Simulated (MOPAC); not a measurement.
Run report: TaNH3SClO, frequency calculation (part 1 of 2)

System: TaNH3SClO.
Method: PM6-D3, closed shell, dispersion D3 (MOPAC 23.2.5).

The geometry was optimised with PM6-D3.

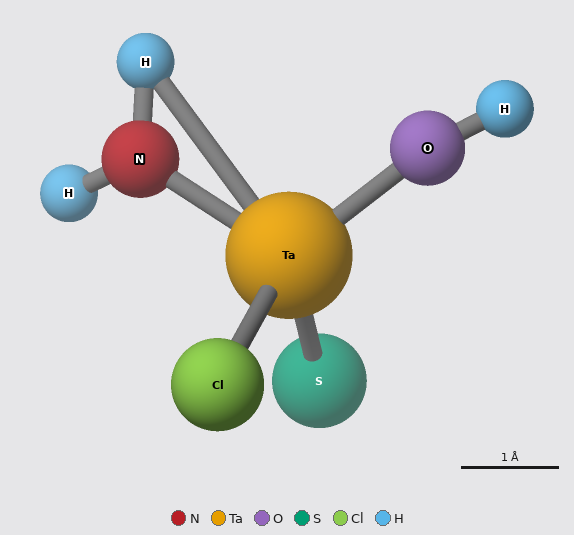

The structure as given in the input (ball-and-stick view, seen at a tilt). Sticks mark near contacts. Bond lengths as drawn: Cl–Ta 2.28 Å, H–N 1.02 Å, H–O 0.90 Å, H–Ta 2.56 Å, N–Ta 1.89 Å, O–Ta 1.84 Å and S–Ta 2.24 Å.

Input file (clh3nosta.mop):
```
PM6-D3 THERMO(298,398,100) FORCE THREADS=1 AUX(PRECISION=6)
frequencies of ClH3NOSTa

N     -0.648956 +1     1.226744 +1    -0.077790 +1
Ta     0.484740 +1    -0.264346 +1     0.189743 +1
O      0.214950 +1    -1.521849 +1    -1.126445 +1
S     -0.140464 +1    -1.074951 +1     2.184499 +1
Cl     2.518818 +1     0.718390 +1     0.479674 +1
H     -1.317808 +1     1.235223 +1    -0.847875 +1
H     -1.018006 +1     1.786956 +1     0.692089 +1
H      0.043408 +1    -2.281769 +1    -1.586609 +1
```

Launched with:
```bash
mopac clh3nosta.mop
```

Log:
```
MOPAC v23.2.5
PM6-D3 CALCULATION RESULTS

 *  PM6-D3     - CORRECT DISPERSION USING D3 METHOD
 *  FORCE      - FORCE CALCULATION SPECIFIED
 *  THREADS=1  - MULTI-THREADING NOT USED
 *  AUX        - OUTPUT AUXILIARY INFORMATION
 *  THERMO     - THERMODYNAMIC QUANTITIES TO BE CALCULATED
PM6-D3 THERMO(298,398,100) FORCE THREADS=1 AUX(PRECISION=6)
 frequencies of ClH3NOSTa

   ATOM   CHEMICAL          X               Y               Z
  NUMBER   SYMBOL      (ANGSTROMS)     (ANGSTROMS)     (ANGSTROMS)

     1       N         -0.64895600  *   1.22674400  *  -0.07779000  *
     2      Ta          0.48474000  *  -0.26434600  *   0.18974300  *
     3       O          0.21495000  *  -1.52184900  *  -1.12644500  *
     4       S         -0.14046400  *  -1.07495100  *   2.18449900  *
     5      Cl          2.51881800  *   0.71839000  *   0.47967400  *
     6       H         -1.31780800  *   1.23522300  *  -0.84787500  *
     7       H         -1.01800600  *   1.78695600  *   0.69208900  *
     8       H          0.04340800  *  -2.28176900  *  -1.58660900  *

          CARTESIAN COORDINATES

    NO.       ATOM           X           Y           Z

     1         N         -0.6490      1.2267     -0.0778
     2        Ta          0.4847     -0.2643      0.1897
     3         O          0.2150     -1.5218     -1.1264
     4         S         -0.1405     -1.0750      2.1845
     5        Cl          2.5188      0.7184      0.4797
     6         H         -1.3178      1.2352     -0.8479
     7         H         -1.0180      1.7870      0.6921
     8         H          0.0434     -2.2818     -1.5866

           Empirical Formula: H3 N O Ta S Cl  =     8 atoms

      MOLECULAR POINT GROUP   :   C1

      RHF CALCULATION, NO. OF DOUBLY OCCUPIED LEVELS = 16

          HEAT OF FORMATION =    -126.006222 KCALS/MOLE

          CARTESIAN COORDINATE DERIVATIVES

   NUMBER  ATOM         X            Y            Z

     1       N     -0.001292    -0.001921     0.000001
     2      Ta      0.000321    -0.003064    -0.000757
     3       O     -0.002749     0.001367     0.001936
     4       S      0.001013     0.000530     0.000525
     5      Cl      0.001164     0.000185    -0.000891
     6       H      0.004272     0.003149    -0.001993
     7       H     -0.002597    -0.000244     0.001733
     8       H     -0.000132    -0.000001    -0.000553

 DIPOLE           X         Y         Z       TOTAL
 POINT-CHG.    -3.197     4.212     1.315     5.448
 HYBRID         0.091     0.155    -1.035     1.051
 SUM           -3.105     4.367     0.279     5.366

          GRADIENT NORM =   0.00864

          MOLECULAR WEIGHT =  281.49

          ROTATIONAL CONSTANTS IN CM(-1)

          A =    0.07265290   B =    0.05476636   C =    0.04454285

           PRINCIPAL MOMENTS OF INERTIA IN UNITS OF 10**(-40)*GRAM-CM**2

          A =      385.2944   B =      511.1304   C =      628.4455

          ORIENTATION OF MOLECULE IN FORCE CALCULATION

    NO.       ATOM         X         Y         Z

     1          N      -1.9443    0.1917    0.0061
     2         Ta      -0.0522    0.1917    0.0061
     3          O       0.5910    1.9159    0.0061
     4          S       0.4940   -0.8458   -1.9049
     5         Cl       0.4331   -1.2457    1.7049
     6          H      -2.4607    1.0707   -0.0300
     7          H      -2.4981   -0.5402   -0.4415
     8          H       1.0220    2.6875   -0.1877

    FIRST DERIVATIVES WILL BE USED IN THE CALCULATION OF SECOND DERIVATIVES

          ESTIMATED TIME TO COMPLETE CALCULATION =        0.38 SECONDS

    FOR POINT-GROUP C1   THERE ARE   1 UNIQUE SYMMETRY FUNCTIONS.

 STEP:   1 TIME =     0.01 SECS, INTEGRAL =      0.01 TIME LEFT: 172799.98
 STEP:   2 TIME =     0.01 SECS, INTEGRAL =      0.02 TIME LEFT: 172799.98
 STEP:   3 TIME =     0.01 SECS, INTEGRAL =      0.02 TIME LEFT: 172799.97
 STEP:   4 TIME =     0.01 SECS, INTEGRAL =      0.03 TIME LEFT: 172799.96
 STEP:   5 TIME =     0.01 SECS, INTEGRAL =      0.04 TIME LEFT: 172799.95
 STEP:   6 TIME =     0.01 SECS, INTEGRAL =      0.05 TIME LEFT: 172799.95
 STEP:   7 TIME =     0.01 SECS, INTEGRAL =      0.05 TIME LEFT: 172799.94
 STEP:   8 TIME =     0.01 SECS, INTEGRAL =      0.06 TIME LEFT: 172799.93
 STEP:   9 TIME =     0.01 SECS, INTEGRAL =      0.07 TIME LEFT: 172799.92
 STEP:  10 TIME =     0.01 SECS, INTEGRAL =      0.08 TIME LEFT: 172799.91
 STEP:  11 TIME =     0.01 SECS, INTEGRAL =      0.09 TIME LEFT: 172799.91
 STEP:  12 TIME =     0.01 SECS, INTEGRAL =      0.09 TIME LEFT: 172799.90
 STEP:  13 TIME =     0.01 SECS, INTEGRAL =      0.10 TIME LEFT: 172799.89
 STEP:  14 TIME =     0.01 SECS, INTEGRAL =      0.11 TIME LEFT: 172799.88
 STEP:  15 TIME =     0.01 SECS, INTEGRAL =      0.12 TIME LEFT: 172799.88
 STEP:  16 TIME =     0.01 SECS, INTEGRAL =      0.12 TIME LEFT: 172799.87
 STEP:  17 TIME =     0.01 SECS, INTEGRAL =      0.13 TIME LEFT: 172799.86
 STEP:  18 TIME =     0.01 SECS, INTEGRAL =      0.14 TIME LEFT: 172799.85
 STEP:  19 TIME =     0.01 SECS, INTEGRAL =      0.15 TIME LEFT: 172799.84
 STEP:  20 TIME =     0.01 SECS, INTEGRAL =      0.16 TIME LEFT: 172799.84
 STEP:  21 TIME =     0.00 SECS, INTEGRAL =      0.16 TIME LEFT: 172799.84
 STEP:  22 TIME =     0.01 SECS, INTEGRAL =      0.16 TIME LEFT: 172799.83
 STEP:  23 TIME =     0.01 SECS, INTEGRAL =      0.17 TIME LEFT: 172799.82
 STEP:  24 TIME =     0.01 SECS, INTEGRAL =      0.18 TIME LEFT: 172799.81

(To convert to Hartree/Bohr^2, multiply by (10^(-21) x N x a0^2)/(4.184 x 627.51) =  0.0642)

           FORCE MATRIX IN MILLIDYNES/ANGSTROM

                  N  1      Ta  2       O  3       S  4      Cl  5       H  6
 ------------------------------------------------------------------------------
     N    1   8.175867
    Ta    2   2.735206  10.235394
     O    3   0.478037   4.911983   7.413871
     S    4   0.579411   3.642185   0.474016   3.954461
    Cl    5   0.420856   1.247583   0.328078   0.500667   1.345751
     H    6   3.869793   0.584363   0.134203   0.092236   0.075630   4.435478
     H    7   3.810047   0.585437   0.050479   0.114346   0.033846   0.662460
     H    8   0.072596   0.777737   2.610164   0.060955   0.035116   0.023951

                  H  7       H  8
 ------------------------------
     H    7   4.390115
     H    8   0.014305   3.324724

          HEAT OF FORMATION =    -126.006222 KCALS/MOLE

          ZERO POINT ENERGY      20.961 KCAL/MOL

           NORMAL COORDINATE ANALYSIS (Total motion = 1 Angstrom)

   Root No.       1         2         3         4         5         6         7         8

                 1 A       2 A       3 A       4 A       5 A       6 A       7 A       8 A

                  73.7      99.5     131.7     153.1     175.0     231.3     286.0     454.4

           1    0.0004   -0.0544   -0.0012   -0.0050   -0.0142    0.0027    0.0055   -0.0167
           2   -0.0025    0.0652    0.0800   -0.0875    0.0059   -0.0613    0.0648   -0.0670
           3    0.0091   -0.0592   -0.0160    0.0252    0.2028   -0.0120    0.0401    0.0139
           4   -0.0016   -0.0375    0.0026    0.0004   -0.0075   -0.0063   -0.0071    0.0012
           5   -0.0100   -0.0038   -0.0333    0.0011   -0.0051    0.0109    0.0103    0.0030
           6   -0.0183    0.0070    0.0063    0.0014   -0.0103   -0.0082   -0.0224   -0.0075
           7    0.0131    0.1346   -0.0242    0.0843    0.0136    0.0488   -0.0104    0.0282
           8   -0.0135   -0.0728   -0.0338   -0.0334   -0.0095   -0.0044   -0.0052    0.0098
           9    0.1438   -0.0018   -0.0931    0.0064   -0.0384   -0.0555    0.0539    0.0039
          10   -0.0089    0.0593   -0.0011   -0.0147    0.0841    0.0023    0.0160   -0.0165
          11   -0.0057    0.0082    0.1197    0.0262    0.0109    0.0229   -0.0128    0.0082
          12   -0.0192    0.0310   -0.0755   -0.0255    0.0074    0.0194   -0.0067    0.0225
          13    0.0102    0.0949   -0.0016   -0.0271   -0.0372    0.0071    0.0257    0.0017
          14    0.0584    0.0178    0.0375    0.0351    0.0133   -0.0492   -0.0571   -0.0099
          15    0.0321   -0.0337    0.0921    0.0043   -0.0292    0.0497    0.0770    0.0141
          16    0.0376   -0.0001    0.1397   -0.1720    0.1033   -0.0465   -0.1529    0.3003
          17    0.0351    0.0932    0.1658   -0.2037    0.0870   -0.0739   -0.0531    0.1390
          18    0.3278   -0.1800   -0.1471   -0.1457    0.2094    0.4217   -0.2384   -0.2756
          19   -0.0800   -0.0665   -0.0742    0.1657   -0.1585   -0.0343    0.1062   -0.1753
          20    0.1558    0.0645    0.1378   -0.2686    0.0868    0.0789   -0.1997    0.0877
          21   -0.1379   -0.0403   -0.0156    0.0861    0.2616   -0.1851    0.3215   -0.0149
          22    0.0454    0.2031   -0.0500    0.0928    0.0190    0.0755   -0.0056   -0.0917
          23   -0.0201   -0.1099   -0.0252   -0.0383   -0.0144   -0.0302   -0.0000    0.1003
          24    0.1736    0.0202   -0.1086    0.0131   -0.0317   -0.0789    0.0404    0.1700

   Root No.       9        10        11        12        13        14        15        16

                 9 A      10 A      11 A      12 A      13 A      14 A      15 A      16 A

                 479.4     525.9     546.0     604.0     631.0     788.9    1495.9    2412.6

           1   -0.0383    0.0286    0.0308    0.0321    0.2300   -0.0363   -0.0545    0.0007
           2    0.0308   -0.0324    0.0078   -0.0140    0.0104    0.0350    0.0055   -0.0013
           3   -0.0505   -0.0477   -0.0351   -0.0017    0.0128    0.0045   -0.0171   -0.0004
           4    0.0141   -0.0031   -0.0033   -0.0016   -0.0201   -0.0096    0.0003   -0.0005
           5   -0.0170    0.0031    0.0013   -0.0017   -0.0073   -0.0305    0.0001   -0.0006
           6   -0.0180    0.0050    0.0055   -0.0004   -0.0063    0.0012   -0.0003    0.0002
           7   -0.0111    0.0117    0.0146   -0.0453    0.0186    0.1208   -0.0002   -0.0221
           8   -0.0027    0.0136   -0.0115    0.0393    0.0038    0.3105   -0.0010   -0.0450
           9    0.0062    0.0251   -0.0370   -0.0228    0.0087    0.0002    0.0001    0.0083
          10   -0.0376    0.0031    0.0059   -0.0045   -0.0083    0.0074    0.0003    0.0001
          11    0.0708   -0.0086   -0.0105    0.0039    0.0235   -0.0034    0.0004    0.0004
          12    0.1236   -0.0249   -0.0215    0.0029    0.0425   -0.0147    0.0006    0.0002
          13   -0.0072   -0.0014   -0.0001    0.0005    0.0003    0.0037   -0.0000   -0.0000
          14    0.0178   -0.0003    0.0026   -0.0000    0.0095   -0.0012   -0.0002    0.0001
          15   -0.0176    0.0014   -0.0009    0.0019   -0.0104    0.0066    0.0003   -0.0002
          16   -0.1958    0.1311   -0.0336    0.0759    0.2059   -0.1496    0.3549    0.0052
          17   -0.0796    0.0435   -0.0281    0.0181    0.0132   -0.0435    0.2313    0.0007
          18    0.1377    0.0663    0.1639   -0.0473   -0.0292    0.0099    0.2007    0.0028
          19   -0.1592   -0.2503   -0.0811   -0.0164    0.2932    0.0785    0.3390    0.0031
          20   -0.1258   -0.0188   -0.0468   -0.0109   -0.0345   -0.0475   -0.3134    0.0055
          21    0.3956    0.3273    0.2134    0.0550   -0.0486   -0.0247    0.0689    0.0011
          22   -0.0177    0.0454   -0.1403    0.6340   -0.1191    0.0140    0.0022    0.4217
          23    0.0018   -0.0712    0.1594   -0.2526    0.0454    0.3064   -0.0039    0.8168
          24   -0.0004   -0.2920    0.4245    0.2866   -0.0887   -0.0345   -0.0002   -0.1644

   Root No.      17        18

                17 A      18 A

                2772.5    2801.6

           1   -0.0097    0.0298
           2   -0.0483   -0.0180
           3   -0.0161    0.0088
           4   -0.0001    0.0005
           5   -0.0001   -0.0001
           6   -0.0001    0.0001
           7    0.0001   -0.0002
           8    0.0002   -0.0006
           9   -0.0001    0.0000
          10    0.0000   -0.0001
          11   -0.0000    0.0001
          12   -0.0001    0.0002
          13   -0.0000   -0.0000
          14   -0.0000    0.0001
          15    0.0000   -0.0001
          16   -0.1950   -0.3131
          17    0.2704    0.5280
          18   -0.0178    0.0013
          19    0.3528   -0.1749
          20    0.4284   -0.2662
          21    0.2530   -0.1352
          22   -0.0017    0.0006
          23   -0.0033    0.0026
          24    0.0009   -0.0003

           MASS-WEIGHTED COORDINATE ANALYSIS (NORMAL COORDINATES)

   Root No.       1         2         3         4         5         6         7         8

                 1 A       2 A       3 A       4 A       5 A       6 A       7 A       8 A

                  73.7      99.5     131.7     153.1     175.0     231.3     286.0     454.4

           1    0.0015   -0.1713   -0.0036   -0.0246   -0.0502    0.0128    0.0222   -0.0980
           2   -0.0104    0.2054    0.2389   -0.4297    0.0209   -0.2892    0.2623   -0.3928
           3    0.0384   -0.1865   -0.0477    0.1238    0.7153   -0.0566    0.1621    0.0817
           4   -0.0247   -0.4247    0.0284    0.0064   -0.0954   -0.1065   -0.1030    0.0254
           5   -0.1517   -0.0432   -0.3574    0.0186   -0.0641    0.1843    0.1499    0.0627
           6   -0.2779    0.0789    0.0678    0.0248   -0.1311   -0.1393   -0.3266   -0.1579
           7    0.0589    0.4529   -0.0771    0.4425    0.0511    0.2461   -0.0450    0.1767
           8   -0.0609   -0.2448   -0.1080   -0.1753   -0.0357   -0.0221   -0.0225    0.0613
           9    0.6481   -0.0061   -0.2971    0.0338   -0.1449   -0.2796    0.2330    0.0242
          10   -0.0567    0.2823   -0.0047   -0.1092    0.4491    0.0162    0.0977   -0.1462
          11   -0.0362    0.0390    0.5408    0.1947    0.0583    0.1633   -0.0783    0.0731
          12   -0.1222    0.1477   -0.3412   -0.1894    0.0396    0.1382   -0.0412    0.1997
          13    0.0686    0.4751   -0.0077   -0.2116   -0.2086    0.0530    0.1656    0.0157
          14    0.3920    0.0891    0.1780    0.2742    0.0749   -0.3697   -0.3676   -0.0923
          15    0.2151   -0.1689    0.4375    0.0339   -0.1639    0.3730    0.4960    0.1312
          16    0.0425   -0.0001    0.1119   -0.2267    0.0978   -0.0589   -0.1660    0.4724
          17    0.0397    0.0787    0.1328   -0.2684    0.0823   -0.0936   -0.0577    0.2187
          18    0.3708   -0.1520   -0.1179   -0.1920    0.1982    0.5337   -0.2589   -0.4336
          19   -0.0905   -0.0562   -0.0594    0.2183   -0.1500   -0.0435    0.1153   -0.2758
          20    0.1762    0.0545    0.1104   -0.3539    0.0822    0.0998   -0.2168    0.1379
          21   -0.1560   -0.0340   -0.0125    0.1135    0.2476   -0.2342    0.3491   -0.0234
          22    0.0514    0.1715   -0.0401    0.1224    0.0180    0.0955   -0.0061   -0.1442
          23   -0.0228   -0.0928   -0.0202   -0.0504   -0.0136   -0.0383   -0.0000    0.1577
          24    0.1964    0.0171   -0.0870    0.0173   -0.0300   -0.0999    0.0438    0.2675

   Root No.       9        10        11        12        13        14        15        16

                 9 A      10 A      11 A      12 A      13 A      14 A      15 A      16 A

                 479.4     525.9     546.0     604.0     631.0     788.9    1495.9    2412.6
```

The MOPAC run behind this (8 atoms in its input) needed 0.22 s (wall time) on one thread of Intel Xeon 6975P-C (Granite Rapids). The host was shared with other jobs, which can slow a run.
